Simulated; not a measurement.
# Te3As2 (quintuple layer): the gap up the ladder of methods, part 2 of 2

Aim: the gap of Te3As2 (quintuple layer) at several levels of theory on one structure, with the time that each takes.

Density functionals, hybrids and G0W0, plane waves, PAW. Known limits of the many-body steps: finite bands, screening cutoff and k mesh; no spin-orbit coupling in G0W0; screening cutoff under 40 eV in some runs.

So far. Step 5 (PBE0 on the 3×3×1 mesh): Over mesh and listed points the gap is 1.305 eV, from k = (0.100, 0.100, 0.000) to k = (0.100, 0.000, 0.000). The least direct gap found is 1.361 eV, at k = (0.100, 0.000, 0.000). On the 3×3×1 mesh alone the same run gives 2.355 eV, so that mesh misses an edge of PBE0: 2.355 − 1.305 = +1.050 eV. PBE0 against HSE06: 1.305 − 0.998 = +0.307 eV, with the same mesh, files and cutoff, and both edges at the same k points.

In doubt: masses and optical values from hybrid runs of this build are listed as unsure (step 7), which bears on the screening that GW takes from such a start.

## Step 7: G0W0@HSE06, 6×6×1 mesh, 294 empty bands, screening to 39 eV, PAW set soft_1 files

This step: G0W0 on HSE06, plane waves, PAW; PAW set soft_1.

input.yaml reads:

```yaml
crystal:
  lattice:
    - [4.0679918065, 0.0, 0.0]
    - [-2.0339959032, 3.5229842468, 0.0]
    - [0.0, 0.0, 37.1]
  atoms:
    - { symbol: Te, position: [0.0, 0.0, 0.5] }
    - { symbol: As, position: [0.3333333333, 0.6666666667, 0.5501909022] }
    - { symbol: As, position: [0.6666666667, 0.3333333333, 0.4498090978] }
    - { symbol: Te, position: [0.6666666667, 0.3333333333, 0.5934760859] }
    - { symbol: Te, position: [0.3333333333, 0.6666666667, 0.4065239141] }
  periodic: [true, true, false]
kpoints:
  mp_grid: { grid: [6, 6, 1] }
hamiltonian:
  xc: hse06
  pseudopotentials: { kind: paw, paw: { folder: soft_1 } }
scf:
  occupations: { method: fixed }
gw:
  n_empty_bands: 294
  ecut_chi: 39.0
  qp_bands: [v2, c2]
  qp_kpoints: band_edges
  screening: { model: contour_deformation }
```

Launch:

```sh
dft run input.yaml --threads 4 --pin off --max-ram 17510MiB --backend cpu --events-out ev --progress --plain --runs-dir out
```

Numbers of over 12 decimals in the logs are rounded to 6 here.

Log:

```text
[...]
Crystal: 5 atoms, lattice volume = 531.698 Å³
Basis set: ecut = 420 eV, 10407 PW (Γ)
Bands: 47, of which v1, the nominal top of the filled ones, is band 39 counted from 1 (38 counted from 0)
Symmetry: 12 space group operations
[...]
k-points: 7 of 36
[...]
SCF iter   7: F=-30652.428507 eV  HF=-30652.428535 eV  |F-HF|=2.79e-5  |Δ(HF+E_count)|=   3.46e-5  Δρ=1.17e-4  dr2=5.33e-5  ethr=3.45e-7  ⟨swp⟩=2.9  Hψ=736  notcnv=0
[...]
1    40     -3.7520   -10.3931    -2.6959   -13.4777  0.7450    -3.3593    -3.3633  root
     1    41     -3.4662   -10.9252    -2.4249   -13.7691  0.7350    -3.0422    -3.0472  root
[...]
6    38     -5.8732   -14.6791     1.1978   -13.8365  0.7315    -5.5214    -5.5181  root
     6    39     -5.8732   -14.6791     1.1978   -13.8365  0.7315    -5.5214    -5.5181  root
     6    40     -3.2803    -9.3969    -2.8915   -12.5842  0.7375    -2.9818    -2.9845  root
     6    41     -2.6232   -10.0375    -2.9990   -13.3737  0.7224    -2.2827    -2.2862  root
[key lines of the parts left out:]
Free energy (F): -30667.520174 eV
Fermi energy:    -5.295902 eV
```

Elapsed: 15 min, on 4 threads of Arm Neoverse V2, shared host; peak memory 8.7 GiB.

This step gave:

| Item | Value |
| --- | --- |
| bands summed | 333 |
| plane waves in the screening matrix | 277 |
| G0W0 gap over the corrected points | 1.259 eV |
| k of the valence top | 0, 0.1667, 0 |
| k of the conduction bottom | 0, -0.5, 0 |
| starting gap on the mesh | 1.268 eV |
| Z at the valence top | 0.7399 |
| Z at the conduction bottom | 0.7448 |
| least direct G0W0 gap over the corrected points | 1.548 eV |

Over all 7 irreducible mesh points the G0W0 gap is 1.259 eV, from k = (0.000, 0.167, 0.000) to k = (0.000, -0.500, 0.000). The HSE06 gap of this run on the mesh is 1.268 eV. Other states bound it: the two that bound the G0W0 gap lie 1.339 eV apart in HSE06, so state for state the correction is 1.259 − 1.339 = −0.080 eV, while gap against gap it is 1.259 − 1.268 = −0.009 eV. G0W0@HSE06 against G0W0@PBE with 333 bands (a further run, in the table below): 1.259 − 1.104 = +0.155 eV. Mesh, set of files and cutoffs are the same, but the conduction bottom lies at another k point, so this need not be the shift of one pair of states.

## Step 8: The ladder

Each gap is the least one over the points named; times are wall times on shared hosts, not benchmarks. A G0W0 time includes the run's own self-consistent start. Runs with listed points see these and the mesh alone, so an edge that moves elsewhere is missed. Rows marked * are further runs, not shown as steps, whose inputs differ from the G0W0 step on the same start in the columns given; solver thresholds can differ too.

```csv
level,mesh,"files, cutoff","bands summed, screening",points,gap (eV),valence top,conduction bottom,least direct gap (eV),time
PBE,6×6×1,"soft_1 PAW, 420 eV",-,mesh and path,0.653,"(0.100, 0.100, 0.000)","(0.100, 0.000, 0.000)",0.736,6.7 s
PBE+SOC,6×6×1,"soft_1 PAW, 420 eV",-,mesh and path,0.569,"(0.200, 0.000, 0.000)",Γ,0.629,91 s
HSE06,3×3×1,"soft_1 PAW, 420 eV",-,mesh and listed points,0.998,"(0.100, 0.100, 0.000)","(0.100, 0.000, 0.000)",1.072,87 s
PBE0,3×3×1,"soft_1 PAW, 420 eV",-,mesh and listed points,1.305,"(0.100, 0.100, 0.000)","(0.100, 0.000, 0.000)",1.361,98 s
G0W0@PBE*,6×6×1,"soft_1 PAW, 420 eV","142, 19.5 eV",all 7 irreducible mesh points,1.103,"(0.000, 0.167, 0.000)","(0.000, -0.500, 0.000)",1.387,47 s
G0W0@PBE*,6×6×1,"soft_1 PAW, 420 eV","333, 39 eV",all 7 irreducible mesh points,1.104,"(0.000, 0.167, 0.000)",Γ,1.382,2.2 min
G0W0@PBE,6×6×1,"soft_1 PAW, 420 eV","671, 65 eV",all 7 irreducible mesh points,1.152,"(0.000, 0.167, 0.000)",Γ,1.421,8.7 min
G0W0@PBE*,3×3×1,"soft_1 PAW, 420 eV","333, 39 eV",all 3 irreducible mesh points,1.188,Γ,Γ,1.188,28 s
G0W0@HSE06,6×6×1,"soft_1 PAW, 420 eV","333, 39 eV",all 7 irreducible mesh points,1.259,"(0.000, 0.167, 0.000)","(0.000, -0.500, 0.000)",1.548,15 min
```

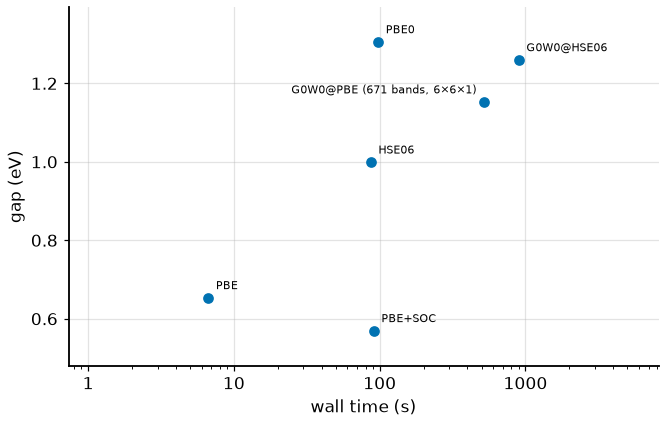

Gap against wall time for the runs shown as steps.

## Step 9: What came out

```json
{"PBE, over mesh and path": "0.653 eV", "PBE+SOC, over mesh and path": "0.569 eV", "HSE06, over mesh and listed points": "0.998 eV", "PBE0, over mesh and listed points": "1.305 eV", "G0W0@PBE (671 bands, 6×6×1), over all 7 irreducible mesh points": "1.152 eV", "G0W0@HSE06, over all 7 irreducible mesh points": "1.259 eV", "known limits": "finite bands, screening cutoff and k mesh; no spin-orbit coupling in G0W0; screening cutoff under 40 eV in some runs"}
```

The rows run from 0.569 eV (PBE+SOC) to 1.305 eV (PBE0). They differ in mesh, bands and screening cutoff of G0W0 and the points over which the gap was sought as well as in level, so only pairs that share these are like for like. PBE0 against HSE06: 1.305 − 0.998 = +0.307 eV, with the same mesh, files and cutoff, and both edges at the same k points. G0W0@PBE (671 bands, 6×6×1) moves the gap of its own start on the mesh by 1.152 − 0.850 = +0.302 eV, between the same two levels. Over mesh and path, PBE puts the valence top at k = (0.100, 0.100, 0.000) and conduction bottom at k = (0.100, 0.000, 0.000), where no G0W0 correction was computed. The G0W0 gap over the whole zone is therefore not known from this run; at its settings it can only be equal to or under the 1.152 eV found, and no correction is carried over from another point. For the start itself the gap is 0.653 eV over mesh and path and 0.850 eV on the mesh of the G0W0 run. G0W0@HSE06 moves the gap of its own start on the mesh by 1.259 − 1.268 = −0.009 eV, with other states at the edges (they lie 1.339 eV apart at the start). Over mesh and listed points, HSE06 puts the valence top at k = (0.100, 0.100, 0.000) and conduction bottom at k = (0.100, 0.000, 0.000), where no G0W0 correction was computed. The G0W0 gap over the whole zone is therefore not known from this run; at its settings it can only be equal to or under the 1.259 eV found, and no correction is carried over from another point. For the start itself the gap is 0.998 eV over mesh and listed points and 1.268 eV on the mesh of the G0W0 run, in runs that differ in mesh (3×3×1 and 6×6×1). What spin-orbit coupling does to the G0W0 levels was not computed, so no sum with the G0W0 gap is formed. For G0W0@PBE: from 142 bands and 19.5 eV to 671 bands and 65 eV the gap moves by 1.152 − 1.103 = +0.049 eV (rung by rung 1.103, 1.104, 1.152 eV); bands and screening cutoff rise together, so their parts are not told apart. The states that bound the gap change along the series, so no limit is drawn and it is not known. The other G0W0 rows are shown at one basis each (333 bands), so their distance from the limit is not known here. With the 3×3×1 mesh in place of the 6×6×1 mesh and all else as in the G0W0@PBE row with 333 bands, the gap differs by 1.188 − 1.104 = +0.084 eV, and that of the start by 1.173 − 0.850 = +0.323 eV; an edge lies at another k point, so this need not be the shift of one pair of states. The G0W0 runs are scalar-relativistic. G0W0 is shown with one set of atomic data (soft_1 PAW), so the error from the files is not known here. A screening cutoff under 40 eV is crude: G0W0@HSE06 with 333 bands at 39 eV, G0W0@PBE with 142 bands at 19.5 eV and G0W0@PBE with 333 bands at 39 eV. Failed or unusable runs of this series, left out of the table: G0W0@PBE (6×6×1 mesh, soft_1 PAW files, 420 eV, 1162 empty bands) reached its time limit after 25 min.

[Paths, hosts, dates, memory and timing lines, banners, echoed tables and standing remarks are left out of the program output.]

[Logs are printed without paths, hosts, clocks, repeated set-up lines and the standing remarks that a program may print on its own settings, such as how far it seeks lower states.]

[Runs of the session that timed out or met a known fault of the program may be left out.]

[Cells called generated may have been cut or substituted from an entry of the Crystallography Open Database or the Materials Project.]

[Hosts, paths, dates, database ids (printed as entryN), source tags and the programs' standing remarks are cut or masked in the printed files.]
